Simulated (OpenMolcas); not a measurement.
# Excited-state calculation, with input and output: SiBr₄ (part 1 of 3)

The run: excited-state calculation of SiBr₄, SMILES Br[Si](Br)(Br)Br. Method and program: NEVPT2/ANO-RCC-VDZP, DKH2 (OpenMolcas 26.06).

The geometry comes from this level: PBE0-D4/def2-TZVP.

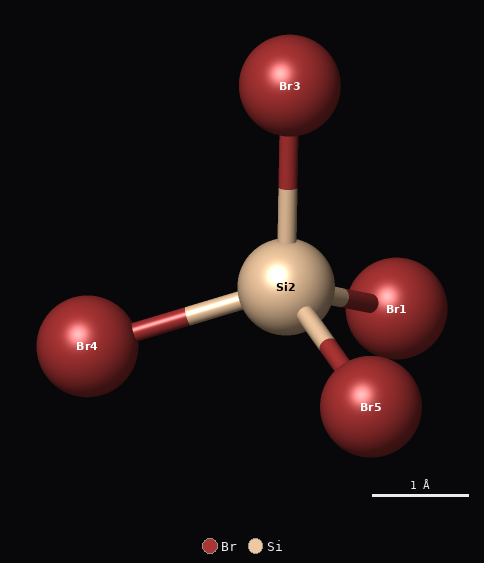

*The structure (ball-and-stick view, seen at a tilt; atoms are numbered from 1 in the order of the input).*

Bond lengths as drawn: Br–Si 2.19 Å.

## Input
```
* Br4Si NEVPT2

&GATEWAY
 XBAS
 Br.ANO-RCC-VDZP
 Si.ANO-RCC-VDZP
 End of Basis
 ZMAT
 Br1
 Si2 1 2.193939
 Br3 2 2.193969 1 109.46547
 Br4 2 2.193985 1 109.46871 3 119.9998
 Br5 2 2.193952 1 109.46682 3 -119.99659
 End of ZMAT
 RICD

&SEWARD
 RELATIVISTIC = R02E00

&RASSCF
 FILEORB = $CurrDir/step2.RasOrb
 SPIN = 1
 NACTEL = 8 0 0
 INACTIVE = 73
 RAS2 = 7
 CIROOT = 3 3 1
 ORBLISTING = Nothing

&CASPT2
 SC-NEVPT2
 MULTISTATE = all
```

Hardware: 1 thread of AMD EPYC (Zen 3), 192 GiB of memory available, shared host.

Run as:
```bash
export MOLCAS_MEM=1860
pymolcas step5.input > step5.log
```

## Output
```
--- Start Module: gateway ---

                                              &GATEWAY

                       available to each process: 1.9 GB of memory, 1 thread

++    Symmetry information:
      ---------------------

                    Character Table for C1

                             E
                    a        1  x, y, xy, Rz, z, xz, Ry, yz, Rx, I
--

++    Basis set information:
      ----------------------

      Basis set label: BR.ANO-RCC...5S4P2D.

      Electronic valence basis set:
      ------------------
      Associated Effective Charge  35.000000 au
      Associated Actual Charge     35.000000 au
      Nuclear Model: Point charge

      Shell  nPrim  nBasis  Cartesian Spherical Contaminant
         s      20       5        X
         p      17       4        X
         d      11       2                 X

      Basis set label: SI.ANO-RCC...4S3P1D.

      Electronic valence basis set:
      ------------------
      Associated Effective Charge  14.000000 au
      Associated Actual Charge     14.000000 au
      Nuclear Model: Point charge

      Shell  nPrim  nBasis  Cartesian Spherical Contaminant
         s      17       4        X
         p      12       3        X
         d       5       1                 X

      Basis set label: BR.ANO-RCC...5S4P2D.

      Electronic valence basis set:
      ------------------
      Associated Effective Charge  35.000000 au
      Associated Actual Charge     35.000000 au
      Nuclear Model: Point charge

      Shell  nPrim  nBasis  Cartesian Spherical Contaminant
         s      20       5        X
         p      17       4        X
         d      11       2                 X
--

++    Molecular structure info:
      -------------------------

                    ************************************************
                    **** Cartesian Coordinates / bohr, angstrom ****
                    ************************************************

     Center  Label                x              y              z                     x              y              z
        1      BR1              0.000000       0.000000       0.000000              0.000000       0.000000       0.000000
        2      SI2              0.000000       0.000000       4.145944              0.000000       0.000000       2.193939
        3      BR3              3.909025       0.000000       5.527552              2.068567       0.000000       2.925054
        4      BR4             -1.954476       3.385279       5.527783             -1.034264       1.791413       2.925177
        5      BR5             -1.954280      -3.385377       5.527633             -1.034160      -1.791464       2.925097

                    ***************************************
                    *    InterNuclear Distances / bohr    *
                    ***************************************

               1 BR1           2 SI2           3 BR3           4 BR4           5 BR5
    1 BR1      0.000000
    2 SI2      4.145944        0.000000
    3 BR3      6.770104        4.146001        0.000000
    4 BR4      6.770264        4.146031        6.770581        0.000000
    5 BR5      6.770134        4.145968        6.770460        6.770656        0.000000

                    *******************************************
                    *    InterNuclear Distances / angstrom    *
                    *******************************************

               1 BR1           2 SI2           3 BR3           4 BR4           5 BR5
    1 BR1      0.000000
    2 SI2      2.193939        0.000000
    3 BR3      3.582585        2.193969        0.000000
    4 BR4      3.582669        2.193985        3.582837        0.000000
    5 BR5      3.582601        2.193952        3.582773        3.582877        0.000000
--

            Nuclear Potential Energy           1558.35971979 au

--- Stop Module: gateway /rc=_RC_ALL_IS_WELL_ ---
--- Module gateway spent 6 seconds ---

--- Start Module: seward ---

                                              &SEWARD

                       available to each process: 1.9 GB of memory, 1 thread

               SEWARD will generate:
                  Multipole Moment integrals up to order  2
                  Kinetic Energy integrals
                  Nuclear Attraction integrals (point charge)
                  One-Electron Hamiltonian integrals
                  Velocity integrals
                  Relativistic Douglas-Kroll-Hess integrals:
                    - Parametrization         : EXP
                    - DKH order of Hamiltonian: 2
                    - DKH order of Properties : 0
                         - multipole moment operators
                         - electric potential operators
                         - contact operators
                  Orbital angular momentum around (  0.0001  -0.0000   4.1458 )
                  Velocity quadrupole around (  0.0001  -0.0000   4.1458 )
                  Atomic mean-field integrals
                  RI decomposed two-electron repulsion integrals stored Cholesky style
                   - acCD auxiliary basis
                   - CD Threshold:   1.00E-04

                   Integrals are discarded if absolute value <: 1.00E-14
                   Integral cutoff threshold is set to       <: 1.00E-16

            Nuclear Potential Energy           1558.35971979 au

      Basis set specifications :
      Symmetry species         a
      Basis functions          126

--- Stop Module: seward /rc=_RC_ALL_IS_WELL_ ---
--- Module seward spent 9 seconds ---

--- Start Module: rasscf ---

                                              &RASSCF

                       available to each process: 1.9 GB of memory, 1 thread

      Header of the ONEINT file:
      --------------------------

      OrdInt status: non-squared

      Cartesian coordinates in angstrom:
      -----------------------------------------------------
      No.  Label        X            Y            Z
      -----------------------------------------------------
       1   BR1        0.00000000   0.00000000   0.00000000
       2   SI2        0.00000000   0.00000000   2.19393900
       3   BR3        2.06856720   0.00000000   2.92505439
       4   BR4       -1.03426422   1.79141261   2.92517669
       5   BR5       -1.03416035  -1.79146450   2.92509746
      -----------------------------------------------------
      Nuclear repulsion energy = 1558.35971979

++    Wave function specifications:
      -----------------------------

      Number of closed shell electrons         146
      Number of electrons in active shells       8
      Max number of holes in RAS1 space          0
      Max nr of electrons in RAS3 space          0
      Number of inactive orbitals               73
      Number of active orbitals                  7
      Number of secondary orbitals              46
      Spin quantum number                      0.0
      State symmetry                             1
--

++    Orbital specifications:
      -----------------------

      Symmetry species                           1
                                                 a
      Frozen orbitals                            0
      Inactive orbitals                         73
      Active orbitals                            7
      RAS1 orbitals                              0
      RAS2 orbitals                              7
      RAS3 orbitals                              0
      Secondary orbitals                        46
      Deleted orbitals                           0
      Number of basis functions                126
--

++    CI expansion specifications:
      ----------------------------

      Number of CSFs                           490
      Number of spin combinations              630
      Number of determinants                  1225
      Number of root(s) required                 3
      Root chosen for geometry opt.              3
      CI roots used                              1     2     3
      weights                                0.333 0.333 0.333
      highest root included in the CI            3
      max. size of the explicit Hamiltonian    200
--

++    Optimization specifications:
      ----------------------------

      RASSCF algorithm: LK RI/DF
      Maximum number of macro iterations       200
      Maximum number of SX iterations          100
      Threshold for RASSCF energy            1.000E-08
      Threshold for max MO rotation          1.000E-01
      Threshold for max BLB element          1.000E-04
      Level shift parameter                  5.000E-01
      Make Quasi-Newton update
--

      The MO-coefficients are taken from the file:
      step2.RasOrb
      Title: RASSCF average (pseudo-natural) orbitals

      Total molecular charge    0.00

      ************************************************************************************************************************
      *                                            Wave function control section                                             *
      ************************************************************************************************************************

                                         RASSCF iterations: Energy and convergence statistics
                                         ----------------------------------------------------

          iter iter root      energy       change     param      element    value   shift minimum  type update hh:mm:ss
 Nr of preliminary CI iterations:   3
      Total energies have been shifted. Add               -10000.00 au
        1   1    4    0  -706.86900511    0.00E+00   3.62E-05   74 103 1  6.16E-06   0.38   0.00    SX    NO    0:00:02
        2   1    3    0  -706.86900511   -1.13E-09   1.60E-05   74 103 1  2.75E-06   0.38   0.00    SX    NO    0:00:01
        3   1    3    0  -706.86900511   -4.46E-10  -8.39E-06   78  82 1  1.97E-06   0.38   0.00    SX    NO    0:00:01
        4   4    4    0  -706.86900519   -7.77E-08*  2.65E-05   74 103 1 -6.59E-06   0.38   0.00    SX    NO    0:00:01
        5   1    3    0  -706.86900519   -2.93E-10   4.44E-05   74 103 1 -3.04E-06   0.38   2.50    QN   YES    0:00:01
      Convergence after  5 iterations
        6   1    3    0  -706.86900519   -4.80E-10   4.44E-05   51  80 1 -2.50E-06   0.38   2.50    QN   YES    0:00:01

      ************************************************************************************************************************
                                                      Wave function printout:
                       occupation of active orbitals, and spin coupling of open shells (u,d: Spin up or down)
      ************************************************************************************************************************

      Note: transformation to natural orbitals
      has been made, which may change the order of the CSFs.

      printout of CI-coefficients larger than  0.05 for root  1
      energy=  -10707.031733
      conf/sym  1111111     Coeff  Weight
             1  2222000  -0.98951 0.97912
           134  2022020   0.06170 0.00381
           227  uu220dd   0.07397 0.00547

      printout of CI-coefficients larger than  0.05 for root  2
      energy=  -10706.788116
      conf/sym  1111111     Coeff  Weight
             2  222ud00  -0.98932 0.97876
           135  202ud20   0.06126 0.00375
           229  uu2uddd   0.06117 0.00374

      printout of CI-coefficients larger than  0.05 for root  3
      energy=  -10706.787167
      conf/sym  1111111     Coeff  Weight
            11  22u2d00  -0.99045 0.98099
           277  20u2d20   0.06166 0.00380
           456  uuu2ddd   0.06087 0.00371

      Natural orbitals and occupation numbers for root  1
      sym 1:   1.984285   1.976827   1.999554   1.999526   0.001087   0.022421   0.016300

      Natural orbitals and occupation numbers for root  2
      sym 1:   1.982829   1.978922   1.999974   1.003284   0.998971   0.020378   0.015642

      Natural orbitals and occupation numbers for root  3
      sym 1:   1.984977   1.979349   1.000000   1.999948   1.001093   0.019126   0.015507

      ************************************************************************************************************************
      *                                                    Final results                                                     *
      ************************************************************************************************************************

++    Final optimization conditions:
      ------------------------------

      Average CI energy                          -10706.86900519
      RASSCF energy for state  3                 -10706.78716685
      Super-CI energy                                -0.00000000
      RASSCF energy change                            0.00000000
      Max change in MO coefficients              -8.454E-05
      Max non-diagonal density matrix element     4.438E-05
      Maximum BLB matrix element                 -2.504E-06
      (orbital pair  51,  80 in symmetry   1)
      Norm of electronic gradient            1.005E-01
--

      Final state energy(ies):
      ------------------------

::    RASSCF root number  1 Total energy: -10707.03173305
::    RASSCF root number  2 Total energy: -10706.78811566
::    RASSCF root number  3 Total energy: -10706.78716685
      Von Neumann Entropy (Root   1) =  0.16365

      Mulliken population analysis for root number:  1
      -----------------------------------------------

++    Molecular charges:
      ------------------

      Mulliken charges per centre
      ---------------------------

                BR1     SI2     BR3     BR4     BR5
      Total   35.3642 13.0798 35.1664 35.1948 35.1948

      N-E     -0.3642  0.9202 -0.1664 -0.1948 -0.1948

      Total electronic charge=  154.000000

      Total            charge=   -0.000000
--
```

The OpenMolcas run behind this (5 atoms in its input) took 41 s on one thread of AMD EPYC 7R43 (Zen 3). The machine was shared with other jobs.
